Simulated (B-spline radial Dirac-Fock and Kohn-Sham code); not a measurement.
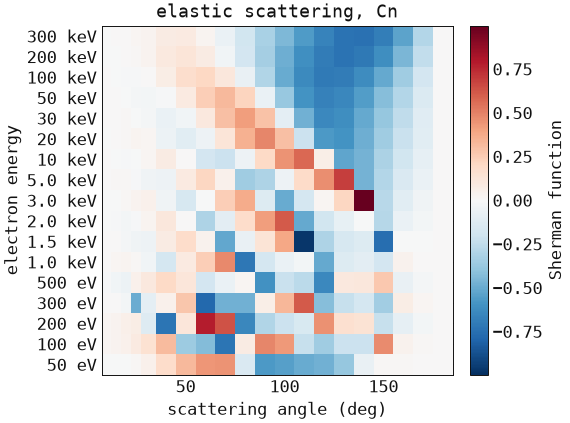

**Figure.** A map of the Sherman function for elastic electron scattering over angle and energy (one row an energy, not to scale). System: neutral Cn. Level of theory: Dirac partial waves in the static Dirac–Fock field with Furness–McCarthy exchange, no polarisation or absorption; calculated with a B-spline radial code.

The largest polarisation on this grid is S = 1.0 at 3.00 keV and 140°. At the highest energy, 300 keV, the extreme is −0.75 near 140°. The model is rough under about 200 eV.
